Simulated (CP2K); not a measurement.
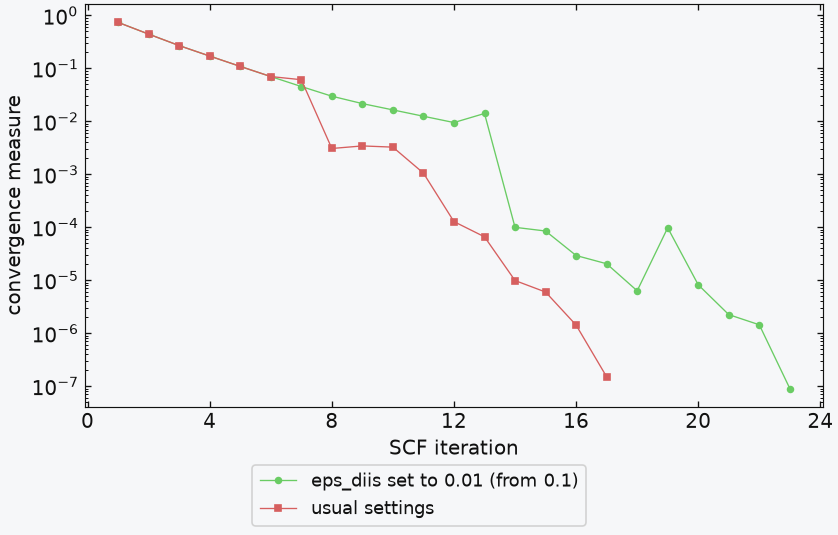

Two SCF runs that differ in one setting.
The run: C₃H₆O₂ (SMILES CCC(=O)O), by RHF AM1 in CP2K.

Q: How did each SCF end?

A: “usual settings” converged in 17 iterations. “eps_diis set to 0.01 (from 0.1)” converged in 23 iterations. CP2K mixes the density linearly, with weight alpha, until the error falls below EPS_DIIS, and only then turns to DIIS. That happens at step 7 with the usual settings and at step 13 in the changed run. Both end at the same energy within 1 meV.

Time and hardware: of two timed runs behind this (inputs of 11 atoms), the shorter took 0.28 s of wall time and the longer 0.3 s, on one thread of Arm Neoverse V1. The hosts were shared, so the times are rough.
